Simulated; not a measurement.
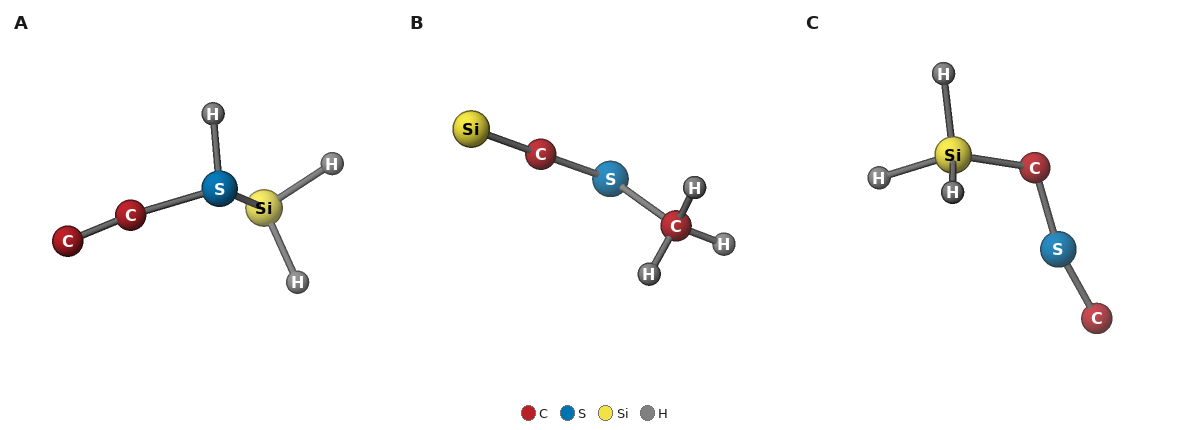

3 stationary structures of one formula. Charge −1, singlet. Geometries: PBE0-D4/def2-TZVPD. Electronic energies: RHF-CCSD(T) (frozen core)/def2-TZVPPD, without zero-point energy. No frequency run is at hand to confirm each as a minimum. Each is one conformer, not always the lowest.

Rank them by energy, lowest first.

Answer. B is lowest (Cs); A lies 195.1 kJ/mol above it (C1), C lies 338.6 kJ/mol above it (Cs).

Time and hardware: 3 timed runs behind this (CCSD(T)/def2-TZVPPD; inputs of 7 atoms) took 43 s to 1.7 min of wall time each, on 2 threads of Arm Neoverse V2. The hosts were shared, and the program was a development build.
